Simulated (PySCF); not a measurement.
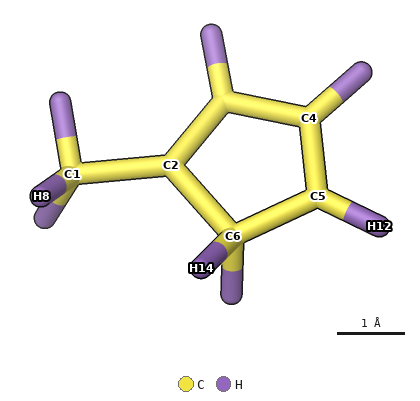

Figure 1. The structure as given in the input (stick view, seen at a tilt; atoms are numbered from 1 in the order of the input). Bond lengths as drawn: C–C 1.34 to 1.55 Å and C–H 1.05 to 1.17 Å.

# Run report: C6H8, NMR shielding calculation

- system: C6H8 (methylcyclopentadiene), SMILES CC1=CC=CC1
- method: GIAO KT2/pcSseg-1 NMR shielding, non-relativistic, IEF-PCM dichloromethane (PySCF 2.14.0)

The geometry comes from this level: GFN2-xTB, MD frame at 3933 fs, 600 K. Figures and captions count atoms from 1; the log counts them from 0 in places.

What the program printed:
```
coarse grid: 11480 points
cycle   1  E = -237.4525769594  dE =  8.255e-01  |g| = 5.416e-01  |ddm| = 3.481e+00
cycle   2  E = -237.3699965181  dE =  8.258e-02  |g| = 7.738e-01  |ddm| = 1.347e+00
cycle   3  E = -237.5358891332  dE = -1.659e-01  |g| = 8.316e-02  |ddm| = 9.101e-01
cycle   4  E = -237.5371377415  dE = -1.249e-03  |g| = 4.814e-02  |ddm| = 1.247e-01
cycle   5  E = -237.5377523142  dE = -6.146e-04  |g| = 1.317e-02  |ddm| = 6.055e-02
cycle   6  E = -237.5377929030  dE = -4.059e-05  |g| = 4.320e-03  |ddm| = 1.503e-02
cycle   7  E = -237.5377971102  dE = -4.207e-06  |g| = 1.491e-03  |ddm| = 4.533e-03
final grid: 110224 points
cycle   8  E = -237.5374178258  dE = -1.717e-04  |g| = 1.377e-02  |ddm| = 6.857e-02
cycle   9  E = -237.5373501895  dE =  6.764e-05  |g| = 2.052e-02  |ddm| = 3.428e-02
cycle  10  E = -237.5374641918  dE = -1.140e-04  |g| = 4.309e-03  |ddm| = 2.455e-02
cycle  11  E = -237.5374692756  dE = -5.084e-06  |g| = 8.354e-04  |ddm| = 4.689e-03
cycle  12  E = -237.5374694306  dE = -1.550e-07  |g| = 2.953e-04  |ddm| = 1.031e-03
cycle  13  E = -237.5374694513  dE = -2.075e-08  |g| = 1.115e-04  |ddm| = 3.654e-04
cycle  14  E = -237.5374694545  dE = -3.206e-09  |g| = 3.343e-05  |ddm| = 1.242e-04
cycle  15  E = -237.5374694548  dE = -2.809e-10  |g| = 3.116e-06  |ddm| = 3.181e-05
```

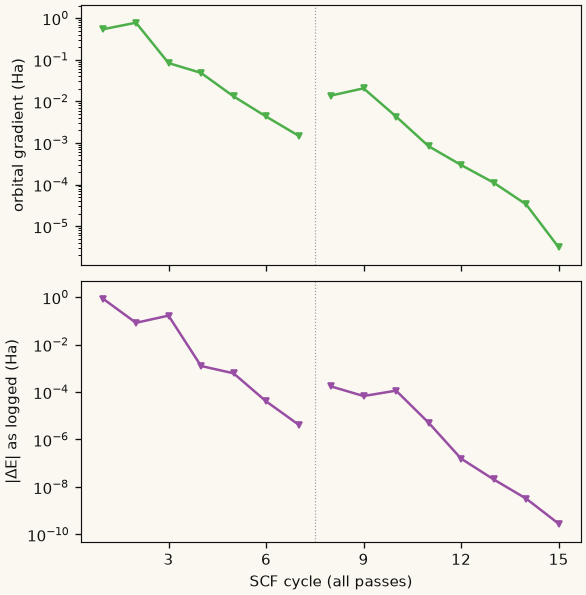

Figure 2. Convergence of the self-consistent field: orbital gradient and size of the energy change against the SCF cycle. The dotted line marks the change from a coarse to the final integration grid. The first 7 cycles use a coarse grid, the final grid takes over at cycle 8, and the field converges after 15 cycles in all.

```
converged SCF energy = -237.5374694548

GIAO shielding tensors (ppm)
atom      isotropic    diamagn.    paramagn.     s11        s22        s33       span
  0 C      164.362     234.653     -70.291    141.610    168.519    182.958     41.348
  1 C       28.107     262.259    -234.152    -46.105      2.004    128.421    174.526
  2 C       62.681     256.022    -193.341    -21.165     62.443    146.766    167.930
  3 C       51.608     252.793    -201.185    -34.661     50.195    139.290    173.952
  4 C       73.073     246.846    -173.772    -21.392     69.635    170.977    192.369
  5 C      137.475     244.657    -107.182    114.372    136.965    161.089     46.717
  6 H       27.338      24.714       2.624     23.867     24.597     33.549      9.682
  7 H       29.533      30.322      -0.789     25.459     28.431     34.709      9.250
  8 H       27.860      21.327       6.533     21.840     28.950     32.790     10.950
  9 H       24.635      29.844      -5.209     23.514     23.925     26.466      2.952
 10 H       25.218      27.276      -2.058     23.402     25.232     27.019      3.617
 11 H       26.017      31.009      -4.992     24.491     25.853     27.707      3.215
 12 H       28.544      34.127      -5.583     24.527     27.089     34.015      9.487
 13 H       27.237      33.912      -6.675     23.016     26.531     32.164      9.148
```

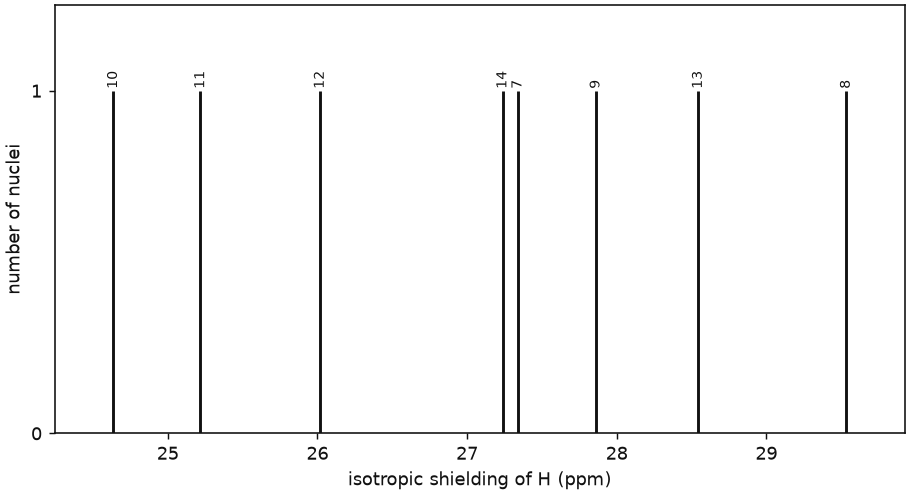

Figure 3. Isotropic shieldings of the hydrogen nuclei in this fixed geometry, labelled by atom number; shielding grows to the right, so chemical shift grows to the left. The least shielded is H10 (24.6 ppm), the most shielded H8 (29.5 ppm).

This output came from the following input.

Input file:
```
{"job": {"kind": "nmr", "xc": "KT2", "basis": "pcSseg-1", "pop": false, "solvent": "dichloromethane"}, "charge": 0, "multiplicity": 1}
C      0.618731     5.437834    -0.459602
C      0.127513     5.100191    -1.815230
C     -0.222722     5.921472    -2.824969
C     -0.453610     5.096927    -3.934452
C     -0.464957     3.781931    -3.667571
C     -0.189540     3.663509    -2.303420
H     -0.178088     5.491321     0.391667
H      1.421848     4.816607    -0.109343
H      1.028621     6.412842    -0.751766
H     -0.101963     6.997509    -3.001114
H     -0.745746     5.589666    -4.847804
H     -0.873613     3.069114    -4.313647
H     -1.027837     3.305028    -1.749357
H      0.560544     2.923575    -1.879727
```

The first line tells a small driver script what to run in PySCF; the rest is the geometry in Å.

Launch command:
```bash
OMP_NUM_THREADS=1 python <driver script> task.json out
```

Summary:

```tsv
quantity	value
outcome	converged
total energy	−237.537469 hartree
HOMO	−5.02 eV
LUMO	−1.46 eV
dipole moment	1.21 D
isotropic shielding, C	28.1 to 164.4 ppm
isotropic shielding, H	24.6 to 29.5 ppm
hardware	1 CPU thread, shared host
wall time	11 s
peak memory	0.66 GiB
```

Hardware: one thread of AMD EPYC 7B13. The machine was shared with other jobs.
